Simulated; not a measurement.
**MnCu5: a trial structure relaxed**

The task: take a trial cell of MnCu5 to zero force and stress.

Program: an electronic-structure code. Level of theory: DFT PBE, scalar-relativistic, plane waves, PAW. These are calculated values, not measurements.

## Step 1: The starting structure

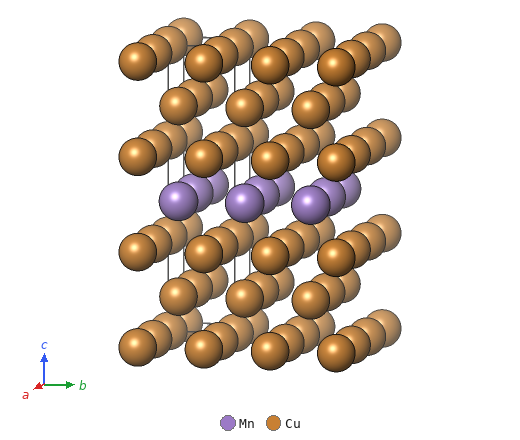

Start, viewed slightly off an axis; manganese light purple, copper orange. 3×3×1 cells are drawn. Atoms on the faces are drawn again on the opposite ones.

As a file:

```cif
data_structure
_symmetry_space_group_name_H-M 'P4/mmm'
_symmetry_Int_Tables_number 123
_cell_length_a 2.6256
_cell_length_b 2.6256
_cell_length_c 11.1395
_cell_angle_alpha 90.000
_cell_angle_beta 90.000
_cell_angle_gamma 90.000
_cell_volume 76.79
loop_
_atom_site_label
_atom_site_type_symbol
_atom_site_symmetry_multiplicity
_atom_site_Wyckoff_symbol
_atom_site_fract_x
_atom_site_fract_y
_atom_site_fract_z
_atom_site_occupancy
Mn1 Mn 1 d 0.50000 0.50000 0.50000 1
Cu1 Cu 1 a 0.00000 0.00000 0.00000 1
Cu2 Cu 2 h 0.50000 0.50000 0.16667 1
Cu3 Cu 2 g 0.00000 0.00000 0.33333 1
```

The start is an ordering of an alloy on its end members' structure types: elements ordered on the sites of the Co type, Cu/Mn on Co (P4/mmm, No. 123).

## Step 2: The guess as it stands, on a coarse mesh

Contents of input.yaml:

```yaml
crystal:
  lattice:
    - [2.62561027, 0.0, 0.0]
    - [0.0, 2.62561027, 0.0]
    - [0.0, 0.0, 11.13952095]
  atoms:
    - { symbol: Mn, position: [0.5, 0.5, 0.5], spin: 4.0 }
    - { symbol: Cu, position: [0.0, 0.0, 0.0] }
    - { symbol: Cu, position: [0.5, 0.5, 0.16666667] }
    - { symbol: Cu, position: [0.0, 0.0, 0.33333333] }
    - { symbol: Cu, position: [0.0, 0.0, 0.66666667] }
    - { symbol: Cu, position: [0.5, 0.5, 0.83333333] }
basis:
  ecutwfc: 420
kpoints:
  mp_grid: { grid: [6, 6, 2] }
hamiltonian:
  xc: pbe
scf:
  occupations: { method: gaussian, width: 0.1 }
  lower_state_search: "off"
output:
  forces: true
  stress: true
  eigenvalues: true
  populations: true
magnetization:
  spin_polarized: true
```

Started as:

```
dft run input.yaml --threads 1 --pin off --max-ram 2560MiB --backend cpu --events-out ev --progress --plain --runs-dir out
```

The log of the run (excerpt; [...] marks lines left out):

```text
Warning: RAYON_NUM_THREADS=1 ignored (pool sized by the plan → 1); use --threads N
[...]
Pseudopotentials: kind: paw
Pseudopotential: Mn, paw, valence charge 15, recommended cutoff 420 eV (normal), Mn.paw
Pseudopotential: Cu, paw, valence charge 19, recommended cutoff 420 eV (normal), Cu.paw
Functional definition: PBE
[...]
Crystal: 6 atoms, lattice volume = 76.794 Å³
Basis set: ecut = 420 eV, 1513 PW (Γ), exchange–correlation on 36×36×150 points (8 copies of the dense FFT grid, shifted against one another)
Bands: 69, of which v1, the nominal top of the filled ones, is band 55 counted from 1 (54 counted from 0)
Symmetry: 16 space group operations
Space group: P4/mmm (ITA 123), of the structure as read, at distance tolerance 4.3e-5 Å
[...]
  atom   3  Cu    -0.00000000     0.00000000    -0.06222915
  atom   4  Cu     0.00000000     0.00000000    -0.17038099
  atom   5  Cu    -0.00000000     0.00000000     0.17038099
  atom   6  Cu     0.00000000     0.00000000     0.06222915
[...]
--- Stress (GPa, compression-positive) ---
       -3.920503       0.000000       0.000000
        0.000000      -3.920503       0.000000
        0.000000       0.000000      -6.773972
  P = ⅓ Tr σ = -4.8717 GPa (-48.717 kbar)
--- Band table (eV; the first three rows and the last of 40) ---
[...]
--- Löwdin populations: 6 sites ---
  site symbol       q [e]    m [muB]
     0     Mn     14.7643     3.4656
     1     Cu     18.8472     0.0155
     2     Cu     18.8483    -0.0379
     3     Cu     18.8232     0.0214
     4     Cu     18.8232     0.0214
     5     Cu     18.8483    -0.0379
  spilling = 0.009504 (of n_electrons = 110.000000)
```

Wall time 44 s (1 thread of Intel Xeon at 2.50GHz (Skylake/Cascade Lake), shared host); peak memory 0.48 GiB.

Per atom:

| atom | moment in the atom's sphere (μB) | Löwdin electrons |
| --- | --- | --- |
| Mn1 | 3.25 | 14.76 |
| Cu2 | 0.01 | 18.85 |
| Cu3 | -0.02 | 18.85 |
| Cu4 | 0.05 | 18.82 |
| Cu5 | 0.05 | 18.82 |
| Cu6 | -0.02 | 18.85 |

The Löwdin counts miss 1.05 of the 110 electrons, which the atomic orbitals do not span, so they are no charges.

The probe gives pressure -4.9 GPa, largest force 0.17 eV/Å, gap on this mesh none (metal). A cheap, loose relaxation comes first.

## Step 3: Rough relaxation on the coarse mesh

Edit input.yaml of step 2 so:

```diff
@@ -28 +28,6 @@
   spin_polarized: true
+relax:
+  adjacent_minimum: "off"
+  f_tol: 0.04
+  max_steps: 70
+  cell: { stress_tol: 0.4 }
```

Started as:

```
dft run input.yaml --threads 1 --pin off --max-ram 2560MiB --backend cpu --events-out ev --progress --plain --runs-dir out
```

The log of the run:

```text
Warning: RAYON_NUM_THREADS=1 ignored (pool sized by the plan → 1); use --threads N
Engine: dft, x86_64-unknown-linux-gnu
[... 4 set-up lines as earlier in the session ...]
  parameter kappa = 0.804
  parameter beta = 0.06672455060314922
  exchange = pbe_x(kappa = kappa, mu = beta*pi^2/3)
  correlation = pbe_c(beta = beta)
Crystal: 6 atoms, lattice volume = 76.794 Å³
Basis set: ecut = 420 eV, 1513 PW (Γ), exchange–correlation on 36×36×150 points (8 copies of the dense FFT grid, shifted against one another)
Bands: 69, of which v1, the nominal top of the filled ones, is band 55 counted from 1 (54 counted from 0)
[... 2 set-up lines as earlier in the session ...]
Magnetic group: BNS 123.339 (UNI 999), of the structure as read, at distance tolerance 4.3e-5 Å
k-points: 20 of 72
Non-local potential: Mn, projectors of the file, l = 0: 3, l = 1: 2, l = 2: 3, l = 3: 1
Non-local potential: Cu, projectors of the file, l = 0: 3, l = 1: 2, l = 2: 3, l = 3: 1
PAW form: soft (Blöchl's): semilocal exchange-correlation on the pseudo side does not see the compensation charge
PAW one-centre angular grid: Mn, 590 points (default); XC on 64 Gauss nodes
PAW one-centre angular grid: Cu, 590 points (default); XC on 64 Gauss nodes
Initial density: superposition of atomic densities (chi_scale 0.1, normalization cell)
Starting moments: Σ|m| = 4 μB on 1 of 6 sites
Initial wavefunctions: pseudopotential atomic-orbital guess
Functional: x = pbe(κ = 0.804, μ = 0.2195149727645171), c = pbe(β = 0.06672455060314922)
SCF iter   1: F=—  HF=-37035.647139 eV  |F-HF|=—  |Δ(HF+E_count)|=         —  Δρ=3.32e-1 (↑2.00e-1 ↓3.32e-1)  dr2=3.58e2  dr2_m=8.43e0  M=1.341 μB ∫|m|=1.512 μB  β_m=0.30  ethr=3.10e-3  ⟨swp⟩=4.9  Hψ=8412  notcnv=0  defer=47
preconditioner: auto → Kerker (q_TF=auto, 2.897 Å⁻¹)  [metal: Δε(μ)=0.008 eV  Ē_g=8.484 eV  σ=0.100 eV  W_gap=0.05  n_scr=30 (ndim 8)  ℏωp=33.4 eV  f_vac=0.000  D(μ)=17.79/eV (n_scr^D=346)]
spin=Collinear: Kerker preconditioning applied to the charge; magnetization (m = ρ↑ − ρ↓) channel mixes plain (no charge-response kernel on spin).
SCF iter   2: F=—  HF=-37033.889116 eV  |F-HF|=—  |Δ(HF+E_count)|=    1.76e0  Δρ=2.54e-1 (↑2.54e-1 ↓1.00e-1)  dr2=1.23e2  dr2_m=6.15e0  M=1.878 μB ∫|m|=2.037 μB  β_m=0.30  ethr=3.10e-3  ⟨swp⟩=4.0  Hψ=7341  notcnv=0  defer=239
SCF iter   3: F=—  HF=-37024.857441 eV  |F-HF|=—  |Δ(HF+E_count)|=    9.03e0  Δρ=2.96e-2 (↑2.96e-2 ↓2.88e-2)  dr2=2.93e0  dr2_m=2.47e-1  M=3.268 μB ∫|m|=3.577 μB  β_m=0.30  ethr=3.10e-3  ⟨swp⟩=3.6  Hψ=5813  notcnv=0  defer=273
SCF iter   4: F=—  HF=-37024.468664 eV  |F-HF|=—  |Δ(HF+E_count)|=   3.89e-1  Δρ=4.13e-2 (↑2.90e-2 ↓4.13e-2)  dr2=9.57e0  dr2_m=2.20e-1  M=3.142 μB ∫|m|=3.472 μB  β_m=0.30  ethr=2.67e-3  ⟨swp⟩=2.5  Hψ=4376  notcnv=0  defer=258
SCF iter   5: F=—  HF=-37024.148785 eV  |F-HF|=—  |Δ(HF+E_count)|=   3.20e-1  Δρ=2.83e-2 (↑1.32e-2 ↓2.83e-2)  dr2=3.73e0  dr2_m=1.26e-1  M=3.185 μB ∫|m|=3.570 μB  β_m=0.30  ethr=2.67e-3  ⟨swp⟩=2.0  Hψ=3035  notcnv=0  defer=258
SCF iter   6: F=—  HF=-37024.166649 eV  |F-HF|=—  |Δ(HF+E_count)|=   1.79e-2  Δρ=2.41e-2 (↑2.41e-2 ↓2.24e-2)  dr2=1.87e0  dr2_m=5.28e-3  M=3.680 μB ∫|m|=3.897 μB  β_m=0.30  ethr=2.67e-3  ⟨swp⟩=2.2  Hψ=3485  notcnv=0  defer=251
SCF iter   7: F=—  HF=-37024.158766 eV  |F-HF|=—  |Δ(HF+E_count)|=   7.88e-3  Δρ=2.00e-2 (↑2.00e-2 ↓1.75e-2)  dr2=1.31e0  dr2_m=4.79e-3  M=3.652 μB ∫|m|=3.881 μB  β_m=0.30  ethr=1.70e-3  ⟨swp⟩=1.9  Hψ=3145  notcnv=0  defer=251
SCF iter   8: F=—  HF=-37024.104007 eV  |F-HF|=—  |Δ(HF+E_count)|=   5.48e-2  Δρ=9.69e-3 (↑9.69e-3 ↓6.62e-3)  dr2=2.15e-1  dr2_m=8.41e-3  M=3.538 μB ∫|m|=3.825 μB  β_m=0.30  ethr=1.19e-3  ⟨swp⟩=2.0  Hψ=2790  notcnv=0  defer=251
SCF iter   9: F=—  HF=-37024.074392 eV  |F-HF|=—  |Δ(HF+E_count)|=   2.96e-2  Δρ=8.79e-3 (↑5.20e-3 ↓8.79e-3)  dr2=2.12e-1  dr2_m=1.29e-2  M=3.415 μB ∫|m|=3.771 μB  β_m=0.30  ethr=1.95e-4  ⟨swp⟩=1.7  Hψ=3209  notcnv=0  defer=251
SCF iter  10: F=—  HF=-37024.077034 eV  |F-HF|=—  |Δ(HF+E_count)|=   2.64e-3  Δρ=7.40e-3 (↑5.08e-3 ↓7.40e-3)  dr2=1.33e-1  dr2_m=9.47e-3  M=3.400 μB ∫|m|=3.758 μB  β_m=0.30  ethr=1.93e-4  ⟨swp⟩=1.4  Hψ=2808  notcnv=0  defer=251
Mixer restart at iter 10: flushing history
spin-set hold released at iteration 10 (the charge has settled, or the pull on large starting moments outlasts its swing): the magnetisation degrees of freedom join the quasi-Newton model from the next iteration; the mixer history was flushed
SCF iter  11: F=—  HF=-37024.085720 eV  |F-HF|=—  |Δ(HF+E_count)|=   8.69e-3  Δρ=4.09e-3 (↑4.09e-3 ↓2.88e-3)  dr2=9.98e-3  dr2_m=5.48e-3  M=3.420 μB ∫|m|=3.764 μB  β_m=0.45  ethr=1.21e-4  ⟨swp⟩=1.7  Hψ=2630  notcnv=0  defer=251
SCF iter  12: F=—  HF=-37024.095957 eV  |F-HF|=—  |Δ(HF+E_count)|=   1.02e-2  Δρ=7.22e-3 (↑4.30e-3 ↓7.22e-3)  dr2=1.85e-1  dr2_m=5.16e-3  M=3.349 μB ∫|m|=3.726 μB  β_m=0.32  ethr=9.07e-6  ⟨swp⟩=2.0  Hψ=4509  notcnv=0  defer=251
SCF iter  13: F=—  HF=-37024.091704 eV  |F-HF|=—  |Δ(HF+E_count)|=   4.25e-3  Δρ=1.06e-3 (↑1.06e-3 ↓6.91e-4)  dr2=4.27e-3  dr2_m=1.93e-4  M=3.376 μB ∫|m|=3.738 μB  β_m=0.47  ethr=9.07e-6  ⟨swp⟩=2.0  Hψ=4197  notcnv=0  defer=251
SCF iter  14: F=—  HF=-37024.091543 eV  |F-HF|=—  |Δ(HF+E_count)|=   1.61e-4  Δρ=9.12e-4 (↑8.59e-4 ↓9.12e-4)  dr2=4.05e-3  dr2_m=1.97e-5  M=3.376 μB ∫|m|=3.736 μB  β_m=0.39  ethr=3.88e-6  ⟨swp⟩=2.0  Hψ=3697  notcnv=0  defer=251
SCF iter  15: F=—  HF=-37024.091555 eV  |F-HF|=—  |Δ(HF+E_count)|=   1.16e-5  Δρ=3.94e-4 (↑2.39e-4 ↓3.94e-4)  dr2=1.48e-3  dr2_m=3.66e-5  M=3.382 μB ∫|m|=3.740 μB  β_m=0.36  ethr=3.68e-6  ⟨swp⟩=2.0  Hψ=3331  notcnv=0  defer=251
SCF iter  16: F=—  HF=-37024.091494 eV  |F-HF|=—  |Δ(HF+E_count)|=   6.13e-5  Δρ=3.31e-4 (↑1.55e-4 ↓3.31e-4)  dr2=8.81e-4  dr2_m=1.17e-5  M=3.384 μB ∫|m|=3.741 μB  β_m=0.40  ethr=1.35e-6  ⟨swp⟩=1.0  Hψ=2526  notcnv=0  defer=251
SCF iter  17: F=—  HF=-37024.091484 eV  |F-HF|=—  |Δ(HF+E_count)|=   1.02e-5  Δρ=1.60e-4 (↑1.60e-4 ↓8.78e-5)  dr2=8.64e-5  dr2_m=2.47e-6  M=3.385 μB ∫|m|=3.742 μB  β_m=0.39  ethr=8.01e-7  ⟨swp⟩=1.0  Hψ=2506  notcnv=0  defer=251
SCF iter  18: F=—  HF=-37024.091486 eV  |F-HF|=—  |Δ(HF+E_count)|=   2.54e-6  Δρ=1.06e-4 (↑1.06e-4 ↓7.08e-5)  dr2=6.60e-5  dr2_m=1.49e-6  M=3.385 μB ∫|m|=3.742 μB  β_m=0.39  ethr=7.85e-8  ⟨swp⟩=1.1  Hψ=2527  notcnv=0  defer=253
SCF iter  19: F=—  HF=-37024.091488 eV  |F-HF|=—  |Δ(HF+E_count)|=   2.21e-6  Δρ=4.82e-5 (↑3.59e-5 ↓4.82e-5)  dr2=3.79e-6  dr2_m=3.72e-7  M=3.388 μB ∫|m|=3.744 μB  β_m=0.42  ethr=6.00e-8  ⟨swp⟩=1.0  Hψ=2506  notcnv=0  defer=253
SCF iter  20: F=—  HF=-37024.091488 eV  |F-HF|=—  |Δ(HF+E_count)|=   1.80e-7  Δρ=2.98e-5 (↑1.90e-5 ↓2.98e-5)  dr2=1.38e-6  dr2_m=2.09e-7  M=3.388 μB ∫|m|=3.744 μB  β_m=0.51  ethr=3.44e-9  ⟨swp⟩=2.0  Hψ=3621  notcnv=0  defer=253
SCF iter  21: F=—  HF=-37024.091489 eV  |F-HF|=—  |Δ(HF+E_count)|=   2.10e-7  Δρ=2.61e-5 (↑2.52e-5 ↓2.61e-5)  dr2=2.13e-6  dr2_m=3.72e-8  M=3.388 μB ∫|m|=3.744 μB  β_m=0.42  ethr=1.25e-9  ⟨swp⟩=2.0  Hψ=3686  notcnv=0  defer=253
SCF iter  22: F=—  HF=-37024.091489 eV  |F-HF|=—  |Δ(HF+E_count)|=   1.32e-7  Δρ=1.25e-5 (↑5.32e-6 ↓1.25e-5)  dr2=5.49e-7  dr2_m=1.61e-8  M=3.388 μB ∫|m|=3.745 μB  β_m=0.40  ethr=1.25e-9  ⟨swp⟩=2.0  Hψ=3444  notcnv=0  defer=253
SCF iter  23: F=-37024.091488 eV  HF=-37024.091489 eV  |F-HF|=6.56e-8  |Δ(HF+E_count)|=   6.44e-9  Δρ=6.03e-6 (↑3.88e-6 ↓6.03e-6)  dr2=9.01e-8  dr2_m=6.76e-9  M=3.388 μB ∫|m|=3.745 μB  ethr=9.09e-11  ⟨swp⟩=8.9  Hψ=12000  notcnv=0
SCF 1 converged in 23 iterations: F = -37024.091488 eV  dr2 = 9.01e-8
relax step   1: F+E_penalty+E_count = -37024.09148846 eV  Δ(F+E_penalty+E_count) = +0.000e0 eV  max|allowed force component| = 1.704e-1 eV/Å  Δτ_max = 0.0000 Å  P = -4.872 GPa  Ω = 76.794 Å³  (23 SCF iters, dr2 threshold 1.00e-7 eV, accepted)
[... 24 lines left out ...]
relax step   2: F+E_penalty+E_count = -37024.15312833 eV  Δ(F+E_penalty+E_count) = -6.164e-2 eV  max|allowed force component| = 1.059e-1 eV/Å  Δτ_max = 0.0188 Å  P = -2.226 GPa  Ω = 74.913 Å³  energy of the carried Pulay correction = +1.101e-3 eV  (15 SCF iters, dr2 threshold 6.00e-7 eV, accepted)
[... 25 lines left out ...]
relax step   3: F+E_penalty+E_count = -37024.18728629 eV  Δ(F+E_penalty+E_count) = -3.416e-2 eV  max|allowed force component| = 1.009e-2 eV/Å  Δτ_max = 0.0326 Å  P = +1.446 GPa  Ω = 72.753 Å³  energy of the carried Pulay correction = +2.400e-3 eV  (17 SCF iters, dr2 threshold 6.00e-7 eV, accepted)
[... 16 lines left out ...]
relax step   4: F+E_penalty+E_count = -37024.19165950 eV  Δ(F+E_penalty+E_count) = -4.373e-3 eV  max|allowed force component| = 6.498e-3 eV/Å  Δτ_max = 0.0024 Å  P = +0.473 GPa  Ω = 73.315 Å³  energy of the carried Pulay correction = +2.058e-3 eV  (11 SCF iters, dr2 threshold 6.00e-7 eV, accepted)
[... 17 lines left out ...]
relax step   5: F+E_penalty+E_count = -37024.19371780 eV  Δ(F+E_penalty+E_count) = -2.058e-3 eV  max|allowed force component| = 6.009e-3 eV/Å  Δτ_max = 0.0035 Å  P = +0.026 GPa  Ω = 73.636 Å³  energy of the carried Pulay correction = +1.864e-3 eV  (11 SCF iters, dr2 threshold 6.00e-7 eV, accepted)
[... 17 lines left out ...]
relax step   6: F+E_penalty+E_count = -37024.19101200 eV  Δ(F+E_penalty+E_count) = +2.706e-3 eV  max|allowed force component| = 6.491e-3 eV/Å  Δτ_max = 0.0000 Å  P = +0.055 GPa  Ω = 73.636 Å³  stress off target by 1.43e-1 GPa  SCF on the basis re-selected at this cell (its energy is not comparable with the rows above)  (11 SCF iters)
basis re-selected at this cell: Δ(F+E_penalty+E_count) = +2.706e-3 eV, ΔP = +0.029 GPa vs the last step (what re-selecting the basis moved, of the pressure what is left beyond the Pulay correction that the steps carried, after the strain that the cell walked since its last selection, with what the two solves' SCF thresholds leave and, on support functions, any second-order correction that the steps lacked; it is no measure of the basis error at this ecutwfc). The dense FFT grid was sized anew with the basis: this SCF ran on 18×18×72 points, the steps before it on 18×18×75, so part of this shift can come from that change (see relax.cell in the input reference). This SCF's stress stands 1.43e-1 GPa from its target on what of the cell is left free (relax.cell.stress_tol is 4.00e-1 GPa) and its largest allowed force component is 6.49e-3 eV/Å (relax.f_tol is 4.00e-2 eV/Å): within both
SCF converged after 11 iterations
Magnetization: 3.3514 μB (56.6757 up, 53.3243 down)
Absolute magnetization: 3.6982 μB (∫|ρ↑−ρ↓|, with the PAW one-centre terms)
Spin contamination: 0.2499 ħ² per cell (⟨S²⟩ above its minimum at these occupations)
Per-site moments (μB) at R_I (Å): [(3.1840370467186787, 1.0720362782806523), (0.002719888891283976, 1.046683515735889), (-0.01167865130380982, 1.046683515735889), (0.0548576910713022, 1.0518487657963012), (0.054857691071302186, 1.0518487657963007), (-0.01167865130381078, 1.0466835157358894)]
Free energy (F): -37024.191012 eV
Harris-Foulkes:  -37024.191012 eV  (|F-HF|=5.09e-11)
Internal energy: -37024.173097 eV  (E = F + TS)
E sigma→0 (E₀):  -37024.182054 eV
Entropy (-TS):   -0.017915 eV (-2.986 meV/atom)
Fermi energy:    16.312087 eV
--- Per-component energies (eV) ---
  E_band       = -2052.751582
  E_kinetic    = 1801.658529
  E_local      = -22842.455465  (includes V_loc(G=0)·N_el)
  E_nonlocal   = 2191.138159
  E_hartree    = 10037.432241
  E_xc         = -560.618773
  E_vxc        = -722.196493  (∫ρ·V_xc dr)
  E_paw        = -9613.743813  (= ΣΔE_a)
  E_vpaw       = -2555.761563  (= ΣTr[D̂ρ^β])
  E_aug_tail   = 0.001362  (compensation charges beyond the density's cutoff)
  E_ewald      = -18037.585337
  E_smearing   = -0.017915  (= −TS)
  E_closure    = 0.000000  (closes the sum)
  Σ components = -37024.191012   (vs F -37024.191012, Δ=0.00e0)
--- Forces (eV/Å), atoms counted from 1 ---
  atom   1  Mn     0.00000000     0.00000000     0.00000000
  atom   2  Cu    -0.00000000    -0.00000000     0.00000000
  atom   3  Cu     0.00000000     0.00000000    -0.00126962
  atom   4  Cu     0.00000000     0.00000000     0.00649090
  atom   5  Cu     0.00000000     0.00000000    -0.00649090
  atom   6  Cu     0.00000000     0.00000000     0.00126962
  max |Σ_I F_I| component: 4.34e-19 eV/Å
--- Stress (GPa, compression-positive) ---
        0.143396       0.000000       0.000000
        0.000000       0.143396       0.000000
        0.000000       0.000000      -0.122215
  P = ⅓ Tr σ = 0.0549 GPa (0.549 kbar)
--- Band table (eV; the first three rows and the last of 40) ---
  k-point 0 ↑: bands = ["-96.4095", "-96.4095", "-96.1795", "-96.1749", "-96.1637", "-64.2817", "-53.7866", "-53.7866", "-53.7479", "-53.7479", "-53.7478", "-53.7478", "-53.5832", "-53.5561", "-53.5401", "-53.5401", "-53.5219", "-53.5219", "-53.5117", "-53.5042", "-53.5042", "-33.0840", "-32.8903", "-32.8903", "7.2042", "8.5364", "8.7679", "11.3233", "11.3712", "11.5865", "11.9560", "12.3233", "12.3966", "13.1524", "13.2763", "13.2763", "13.3169", "13.4890", "13.4890", "13.6841", "13.6841", "13.6867", "13.9553", "13.9782", "14.0691", "14.2062", "14.2192", "14.2865", "14.2865", "14.3735", "14.4820", "14.6497", "14.6497", "14.6746", "14.7035", "15.1377", "15.4555", "15.4555", "15.6919", "18.9157", "24.8408", "28.0154", "28.0154", "29.9905", "29.9905", "30.3045", "30.3045", "31.4299", "31.6972"]
[... 3 lines left out ...]
--- Relaxed structure (5 steps of the walk, 5 accepted, 1 SCFs on fresh bases) ---
  F+E_penalty+E_count = -37024.19101200 eV   max|allowed force component| = 6.491e-3 eV/Å   (the final SCF, on the basis selected at the relaxed cell)
  cell:  # Å, volume = 73.6363 Å³
    - [2.6510331543065497, 0.0, 0.0]
    - [0.0, 2.6510331543065497, 0.0]
    - [0.0, 0.0, 10.477592443900244]
  atoms:
    - { symbol: Mn, position: [0.49999999999999994, 0.49999999999999994, 0.49999999999999994] }
    - { symbol: Cu, position: [-2.2062818031452295e-35, -1.050610382450109e-36, -1.0706226911257388e-19] }
    - { symbol: Cu, position: [0.49999999999999994, 0.49999999999999994, 0.16321615831510106] }
    - { symbol: Cu, position: [-2.979913084767583e-35, -1.9102006953638334e-37, 0.32820037672478214] }
    - { symbol: Cu, position: [-2.063016750992942e-35, 1.04105937897329e-35, 0.6717996232752178] }
    - { symbol: Cu, position: [0.49999999999999994, 0.49999999999999994, 0.8367838416848987] }
--- Löwdin populations: 6 sites ---
  site symbol       q [e]    m [muB]
     0     Mn     14.7680     3.4077
     1     Cu     18.8395     0.0012
     2     Cu     18.8516    -0.0269
     3     Cu     18.8216     0.0283
     4     Cu     18.8216     0.0283
     5     Cu     18.8516    -0.0269
  spilling = 0.009510 (of n_electrons = 110.000000)
```

Run time: 3.4 min. Hardware: 1 thread of Intel Xeon at 2.50GHz (Skylake/Cascade Lake), shared host; peak memory 0.51 GiB.

Relaxation path:

| step | E - E(step 1) (eV/cell) | largest force component (eV/Å) | pressure (GPa) | volume (Å³) |
| --- | --- | --- | --- | --- |
| 1 | 0.0000 | 0.1704 | -4.87 | 76.79 |
| 2 | -0.0616 | 0.1059 | -2.23 | 74.91 |
| 3 | -0.0958 | 0.0101 | 1.45 | 72.75 |
| 4 | -0.1002 | 0.0065 | 0.47 | 73.32 |
| 5 | -0.1022 | 0.0060 | 0.03 | 73.64 |
| 6 | -0.0995 | 0.0065 | 0.05 | 73.64 |

Step 1 is the start. Step 6 repeats the geometry before it on a plane-wave basis chosen anew for that cell, so its energy need not be comparable with the rows above.

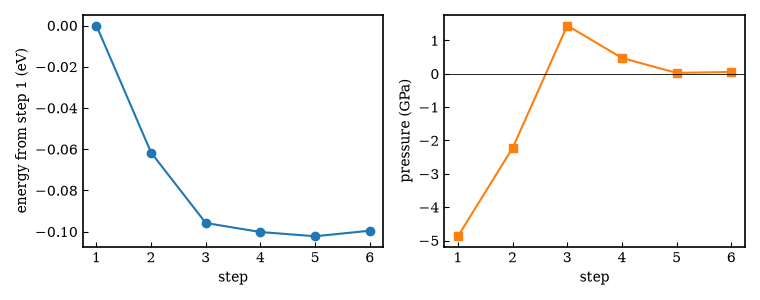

Energy and pressure along the relaxation.

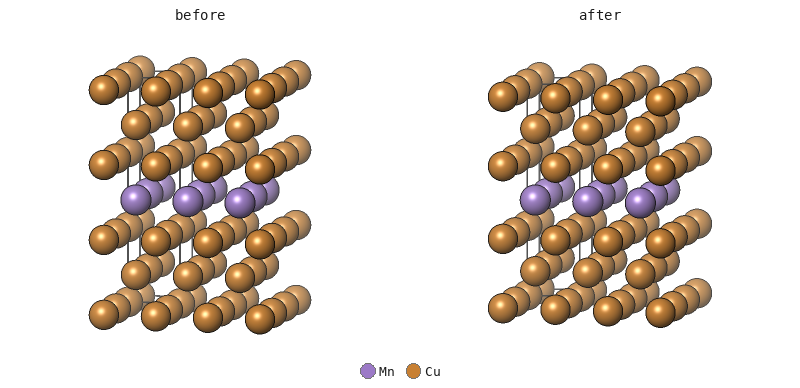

The structure before (left) and after (right) the relaxation, drawn at the same scale.

|  | before | after | change |
| --- | --- | --- | --- |
| a (Å) | 2.626 | 2.651 | +1.0 % |
| b (Å) | 2.626 | 2.651 | +1.0 % |
| c (Å) | 11.140 | 10.478 | -5.9 % |
| volume (Å³/atom) | 12.80 | 12.27 | -4.1 % |
| shortest distance (Å) | 2.626 | 2.537 | -3.4 % |
| space group (0.01 Å) | P4/mmm | P4/mmm | same |

Forces and stress were held to the start's 16 operations: a distortion of lower symmetry was not tested.

Per atom:

| atom | moment in the atom's sphere (μB) | Löwdin electrons |
| --- | --- | --- |
| Mn1 | 3.18 | 14.77 |
| Cu2 | 0.00 | 18.84 |
| Cu3 | -0.01 | 18.85 |
| Cu4 | 0.05 | 18.82 |
| Cu5 | 0.05 | 18.82 |
| Cu6 | -0.01 | 18.85 |

The Löwdin counts miss 1.05 of the 110 electrons, which the atomic orbitals do not span, so they are no charges.

(Continued in part 2 of 3.)
